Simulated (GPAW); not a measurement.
# Near-edge structure at the Te K edge of zinc-blende (ZnTe)₁₋ₓ(CdTe)ₓ at x = 1, part 2 of 2

Aim: the Te K edge in zinc-blende (ZnTe)₁₋ₓ(CdTe)ₓ at x = 1, one member of a composition series.

GPAW 26.7.0; X-ray absorption from dipole matrix elements to empty bands, plane-wave PAW PBE.

So far. Step 2 (Ground state of the crystal): The mesh shows a gap of 0.77 eV. The excited electron is kept all the same, so that all members of the series, with or without a gap, are treated alike.

## (4) Spectrum with XCH, Te atom 2

The holes are 9.2 Å apart. In GPAW the data set carries the hole's charge, so charge=0 means a charged cell and charge=-1 a neutral one. The excited electron is kept in the cell, where it fills the lowest empty states and screens the hole. After the field has converged, empty bands are computed with the density fixed and the dipole matrix elements are summed.

The absorber has 4 Cd at 2.81 Å (tetrahedral).

xas.py reads:

```python
import numpy as np
from ase import Atoms
from ase.parallel import parprint, paropen
from gpaw import GPAW, PW, FermiDirac, Mixer, MixerDif, setup_paths
from gpaw.test import gen
setup_paths.insert(0, '.')
gen('Te', name='fch1s', xcname='PBE', corehole=(1, 0, 1), write_xml=True)
from gpaw.mpi import world
world.barrier()

atoms = Atoms('CdTeCdTeCdTeCdTeCdTeCdTeCdTeCdTe',
    cell=[[0, 6.481, 6.481],
     [6.481, 0, 6.481],
     [6.481, 6.481, 0]],
    scaled_positions=[[0, 0, 0],
     [0.125, 0.125, 0.125],
     [0, 0, 0.5],
     [0.125, 0.125, 0.625],
     [0, 0.5, 0],
     [0.125, 0.625, 0.125],
     [0, 0.5, 0.5],
     [0.125, 0.625, 0.625],
     [0.5, 0, 0],
     [0.625, 0.125, 0.125],
     [0.5, 0, 0.5],
     [0.625, 0.125, 0.625],
     [0.5, 0.5, 0],
     [0.625, 0.625, 0.125],
     [0.5, 0.5, 0.5],
     [0.625, 0.625, 0.625]],
    pbc=True)
atoms.calc = calc = GPAW(legacy_gpaw=True, mode=PW(400, force_complex_dtype=True), xc='PBE', setups={1: 'fch1s'},
    kpts={'size': (3, 3, 3), 'gamma': True}, occupations=FermiDirac(0.04),
    charge=-1, mixer=Mixer(0.1, 5, 50), maxiter=150,
    convergence={'density': 0.0001, 'eigenstates': 1e-6}, txt='scf.txt')
energy = atoms.get_potential_energy() + calc.get_reference_energy()
ef = calc.get_fermi_level()
out = dict(energy=energy, fermi=ef, forces=atoms.get_forces().tolist())
parprint(f'all-electron energy {energy:.4f} eV, Fermi level {ef:.4f} eV')
ev = np.array([[calc.get_eigenvalues(k, s) for k in range(len(calc.get_ibz_k_points()))] for s in range(calc.get_number_of_spins())])
out['homo'], out['lumo'], out['counts'] = ev[ev < ef].max(), ev[ev > ef].min(), sorted(set((ev < ef).sum((0, 2)).tolist()))
out['filled'] = (ev[:, 0] < ef).sum(1).tolist()

from ase.units import Ha
from gpaw.xas import dipole_matrix_elements
nb = int(calc.get_number_of_electrons() / 2) + 277
top, nb = nb, nb + 8 + nb // 12
nscf = calc.fixed_density(kpts={'size': (3, 3, 3), 'gamma': True}, nbands=nb,
    convergence={'bands': top, 'eigenstates': 5e-3}, maxiter=60, txt='nscf.txt')
cell = atoms.cell.array
ops = [cell.T @ U.T @ np.linalg.inv(cell.T) for U in nscf.wfs.kd.symmetry.op_scc]
filled = [72]  # bands filled in the ground state, by spin
E = np.arange(-6, 30, 0.1)
fwhm = np.interp(E, [4, 25], [9.89, 9.89])
Y, X, zero, highest = 0, 0, 1e9, 1e9
for spin in range(nscf.get_number_of_spins()):
    wfs = nscf.wfs
    mine = wfs.bd.get_slice()  # this rank's bands
    A = dipole_matrix_elements(wfs.setups[1])
    eps = np.zeros((wfs.kd.nibzkpts, nb))
    d = np.zeros((3, A.shape[1], wfs.kd.nibzkpts, nb), complex)
    for kpt in wfs.kpt_u:
        if kpt.s == spin and 1 in kpt.P_ani:
            eps[kpt.k, mine] = kpt.eps_n * Ha
            d[:, :, kpt.k, mine] = (kpt.weight * wfs.nspins / 2) ** 0.5 * np.inner(A, kpt.P_ani[1])
    world.sum(eps)
    world.sum(d)
    T = np.einsum('amkn,bmkn->abkn', d, d.conj()).real
    T = sum(np.einsum('ai,ijkn,bj->abkn', R, T, R) for R in ops) / len(ops)
    empty = np.ones_like(eps, bool) & (np.arange(nb) >= filled[spin])
    zero, highest = min(zero, eps[empty].min()), min(highest, eps[:, top - 1].min())
    lines = [(eps, T, empty)] if spin == 0 else lines + [(eps, T, empty)]
for eps, T, empty in lines:
    f = np.einsum('aakn->akn', T).reshape(3, -1)
    x = eps.ravel() - zero
    w = np.interp(x, E, fwhm) / 2.35482
    g = np.exp(-0.5 * ((E[:, None] - x) / w) ** 2) / (w * (2 * np.pi) ** 0.5)
    Y = Y + (f * empty.ravel()) @ g.T
    X = X + (f * ~empty.ravel()) @ g.T
out.update(E=E.round(2).tolist(), xas=Y.tolist(), xes=X.tolist(), zero=zero, valid=highest - zero, nk=len(eps), nb=nb)
for i in range(0, len(E), 10):
    parprint(f'{E[i]:7.2f}', *(f'{v:10.3e}' for v in Y[:, i]))
import json
with paropen('out.json', 'w') as f:
    json.dump(out, f)
```

The run is started by

```sh
OMP_NUM_THREADS=1 mpirun -n 4 gpaw python xas.py
```

Numbers of over 12 decimals in the logs are rounded to 6 here.

Log:

```text
Input parameters:
  charge: -1
  convergence: {density: 0.0001,
                eigenstates: 1e-06}
  kpts: {gamma: True,
         size: (3, 3, 3)}
  maxiter: 150
  mixer: {backend: pulay,
          beta: 0.1,
          method: separate,
          nmaxold: 5,
          weight: 50}
  mode: {ecut: 400.0,
         force_complex_dtype: True,
         name: pw}
  occupations: {fixmagmom: False,
                name: fermi-dirac,
                width: 0.04}
  setups: {1: fch1s}
  xc: PBE

Initialize ...

[... PAW data sets ...]

Reference energy: -2663788.401773  # eV

Spin-paired calculation

[... convergence settings ...]
Symmetries present (total): 6
  [... symmetry matrices ...]

27 k-points: 3 x 3 x 3 Monkhorst-Pack grid
6 k-points in the irreducible part of the Brillouin zone
       k-points in crystal coordinates                weights
   0:     0.00000000    0.00000000    0.00000000          1/27
   1:     0.33333333    0.00000000   -0.33333333          6/27
   2:     0.33333333    0.00000000    0.00000000          6/27
   3:     0.33333333    0.33333333   -0.33333333          6/27
   4:     0.33333333    0.33333333    0.00000000          6/27
   5:     0.33333333    0.33333333    0.33333333          2/27

Wave functions: Plane wave expansion
  Cutoff energy: 400.000 eV
  Number of coefficients (min, max): 9841, 9925
  Pulay-stress correction: 0.000000 eV/Ang^3 (de/decut=0.000000)
  Using FFTW library
  Wavefunction extrapolation:
    Improved wavefunction reuse through dual PAW basis

Occupation numbers: Fermi-Dirac:
  width: 0.0400  # eV

Eigensolver
   Davidson(niter=2)

Densities:
  Coarse grid: 45*45*45 grid
  Fine grid: 90*90*90 grid
  Total Charge: 0.000000

Density mixing:
  Method: separate
  Backend: pulay
  Linear mixing parameter: 0.1
  old densities: 5
  Width of damping distribution: 1.1
  Damping of long wavelength oscillations: 50

[... Hamiltonian set-up ...]
Number of atoms: 16
Number of atomic orbitals: 104
Number of bands in calculation: 91
Number of valence electrons: 145
Bands to converge: occupied

... initialized

Initializing position-dependent things.

Density initialized from atomic densities
Creating initial wave functions:
  91 bands from LCAO basis set

                                Te

                      Te
                           Cd
                 Cd     Te

              Te              Te
                   CTe
         Cd              Cd

               Cd     Te
            Te
                 Cd

       Cd

Atomic positions and initial magnetic moments

Positions:
   0 Cd     0.000000    0.000000    0.000000    ( 0.0000,  0.0000,  0.0000)
   1 Te     1.620250    1.620250    1.620250    ( 0.0000,  0.0000,  0.0000)
   2 Cd     3.240500    3.240500    0.000000    ( 0.0000,  0.0000,  0.0000)
   3 Te     4.860750    4.860750    1.620250    ( 0.0000,  0.0000,  0.0000)
   4 Cd     3.240500    0.000000    3.240500    ( 0.0000,  0.0000,  0.0000)
   5 Te     4.860750    1.620250    4.860750    ( 0.0000,  0.0000,  0.0000)
   6 Cd     6.481000    3.240500    3.240500    ( 0.0000,  0.0000,  0.0000)
[...]
13 Te     4.860750    4.860750    8.101250    ( 0.0000,  0.0000,  0.0000)
  14 Cd     6.481000    6.481000    6.481000    ( 0.0000,  0.0000,  0.0000)
  15 Te     8.101250    8.101250    8.101250    ( 0.0000,  0.0000,  0.0000)

Unit cell:
           periodic     x           y           z      points  spacing
  1. axis:    yes    0.000000    6.481000    6.481000    45     0.1663
  2. axis:    yes    6.481000    0.000000    6.481000    45     0.1663
  3. axis:    yes    6.481000    6.481000    0.000000    45     0.1663

  Lengths:   9.165518   9.165518   9.165518
  Angles:   60.000000  60.000000  60.000000

Effective grid spacing dv^(1/3) = 0.1815

iter:   1   -51.464914
iter:   2   -49.867565   -1.85  -1.26
iter:   3   -47.753143   -1.25  -1.32
iter:   4   -47.743312   -3.13  -1.58
iter:   5   -47.742662c  -2.80  -1.60
iter:   6   -47.680835c  -2.82  -2.16
iter:   7   -47.676434c  -3.55  -2.33
iter:   8   -47.674777c  -4.77  -3.00
iter:   9   -47.674383c  -4.73  -3.14
iter:  10   -47.674375c  -5.94  -3.38
iter:  11   -47.674376c  -6.60c -3.52
iter:  12   -47.674373c  -6.63c -3.62
iter:  13   -47.674373c  -7.24c -3.82
iter:  14   -47.674381c  -6.87c -3.97
iter:  15   -47.674380c  -7.94c -4.20c

Converged after 15 iterations.

Dipole moment: (-36.897305, -36.897305, -36.897305) |e|*Ang

Energy contributions relative to reference atoms: (reference = -2663788.401773)

Kinetic:       +188.165678
Potential:     -175.061433
External:        +0.000000
XC:             -63.330359
Entropy (-ST):   -0.012858
Local:           +2.558162
SIC:             +0.000000
--------------------------
Free energy:    -47.680809
Extrapolated:   -47.674380

Showing only first 2 kpts
 Kpt  Band  Eigenvalues  Occupancy
  0    70      3.72042    2.00000
  0    71      3.72042    2.00000
  0    72      4.30766    2.00000
  0    73      5.37938    1.98887

  1    70      2.79328    2.00000
  1    71      3.37543    2.00000
  1    72      5.98987    0.00008
[...]
Fermi level: 5.58680

No gap
No difference between direct/indirect transitions

Forces in eV/Ang:
  0 Cd   -0.43208   -0.43208   -0.43208
  1 Te    0.00000    0.00000    0.00000
  2 Cd    0.43207    0.43207   -0.43207
  3 Te    0.00000    0.00000    0.05858
  4 Cd    0.43207   -0.43207    0.43207
  5 Te    0.00000    0.05858    0.00000
  6 Cd    0.02697   -0.02698   -0.02698
[...]
13 Te    0.00000    0.00000   -0.05857
 14 Cd    0.02697    0.02697    0.02697
 15 Te    0.00000    0.00000    0.00000
Scalar-relativistic atomic PBE calculation for Te (Tellurium, Z=52)
Core hole in 1s state (1s occupation: 1.0)
750 radial gridpoints.
|------------------------------------------------|
|------------------------------------------------|
[... the atom generator's iteration count ...]

Energy contributions:
-------------------------
Kinetic:    +5837.300854
XC:          -157.825395
Potential: -11297.295547
-------------------------
Total:      -5617.820089

state      eigenvalue         ekin         rmax
-----------------------------------------------
1s^1.0 : -1186.592786  1496.476856        0.018
2s^2.0 :  -185.199412   318.833754        0.100
2p^6.0 :  -168.155525   303.034527        0.080
3s^2.0 :   -37.696878    93.121434        0.288
3p^6.0 :   -31.889897    86.890351        0.280
3d^10.0:   -22.675085    79.763418        0.232
4s^2.0 :    -6.895748    26.345077        0.685
4p^6.0 :    -5.034984    22.890747        0.716
4d^10.0:    -2.209861    16.808328        0.777
5s^2.0 :    -0.953543     4.579225        1.703
5p^4.0 :    -0.564984     3.113453        1.982
-----------------------------------------------
(units: Bohr and Hartree)

Generating PAW setup
Kinetic energy of the core from tauc = 5976.270196
Cutoffs:
rc(s)=2.230
rc(p)=2.260
rc(d)=2.340
rc(vbar)=2.160
rc(comp)=2.160
rc(nct)=2.340

Kinetic energy of the core states: 5815.688593
Charge: 1.0
Core electrons: 45.0
Valence electrons: 6.0
Pseudo-core charge: 1.294972
Shape function alpha=2.143
Pseudo-electron charge 8.213287
state    eigenvalue         norm
--------------------------------
5s(2) :    -0.953543     1.327979
*s    :     0.046457
5p(4) :    -0.564984     1.065589
*p    :     0.435016
*d    :     0.000000
--------------------------------

Diagonalizing with gridspacing h=0.050

state   all-electron     PAW
-------------------------------
5s:      -0.953543    -0.958612
5p:      -0.564984    -0.567648
*d:                   -0.148396
*f:                   -0.023744
-------------------------------
all-electron energy -2663836.0762 eV, Fermi level 5.5868 eV
[...]
27.00  1.232e-08  1.232e-08  1.232e-08
  28.00  1.230e-08  1.230e-08  1.230e-08
  29.00  1.214e-08  1.214e-08  1.214e-08
```

Elapsed: 3.8 min, on 4 MPI ranks of Arm Neoverse V2, shared host; peak memory 0.56 GiB.

The Te K spectrum, Te atom 2, excited-electron core hole (neutral cell) (energy from the bottom of the conduction band, which holds the excited electron; intensity scaled to a mean of 1 over the first 20 eV):

| E (eV) | intensity |
| --- | --- |
| -2.0 | 0.34 |
| -0.5 | 0.51 |
| 1.0 | 0.70 |
| 2.5 | 0.87 |
| 4.0 | 1.00 |
| 5.5 | 1.08 |
| 7.0 | 1.10 |
| 8.5 | 1.08 |
| 10.0 | 1.05 |
| 11.5 | 1.02 |
| 13.0 | 1.01 |
| 14.5 | 1.01 |
| 16.0 | 1.03 |
| 17.5 | 1.04 |
| 19.0 | 1.05 |
| 20.5 | 1.05 |
| 22.0 | 1.04 |
| 23.5 | 1.04 |
| 25.0 | 1.05 |
| 26.5 | 1.06 |
| 28.0 | 1.06 |
| 29.5 | 1.04 |

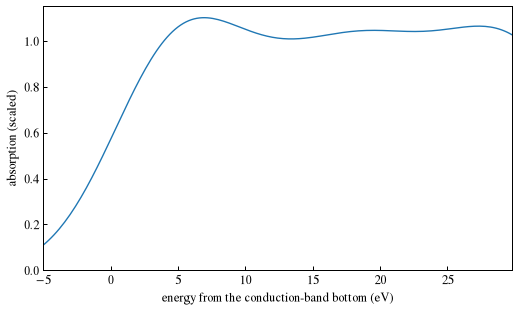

The Te K edge, Te atom 2, excited-electron core hole (neutral cell): main maxima at 7.0 eV.

Main maxima below 24 eV (height): 7.0 eV (1.10). A K edge sees empty p states on the absorber.

The energy difference (zero at 31914 eV) isn't read as a photon energy: for so heavy an absorber the terms left out (the hole's spin, the functional's error) amount to tens of eV or more.

## (5) What came out

| Quantity | Value |
| --- | --- |
| absorber and edge | Te K, atom 2 of the ground-state input (counted from 1) |
| surroundings | 4 Cd at 2.81 Å (tetrahedral) |
| highest intensity below 24 eV | 7.0 eV above the zero, height 1.10 |

**Reading.** The Te K edge of atom 2, with 4 Cd at 2.81 Å (tetrahedral), has its highest intensity of the first 24 eV at 7.0 eV above the zero, 1.1 times the mean level of the first 20 eV (Gaussian full width 9.89 eV). The script folds with a Gaussian, whereas the core hole's own line is a Lorentzian, so the onset is too steep and the first peak too high.

[Banner, clock and machine lines of the logs are left out without a mark of their own.]

[Logs are printed without paths, hosts, clocks, repeated set-up lines and the standing remarks that a program may print on its own settings, such as how far it seeks lower states.]

[Hosts, paths, dates, database ids (printed as entryN), source tags and the programs' standing remarks are cut or masked in the printed files.]

[Lists of maxima count a maximum above −3 eV only where it reaches 4 % of the highest in the window and stands out from its surroundings by 2 % of it (1.5 % where it reaches 55 %); shoulders and weaker maxima are passed over, and of the rest the first, up to two pre-edge ones and the few strongest are named.]
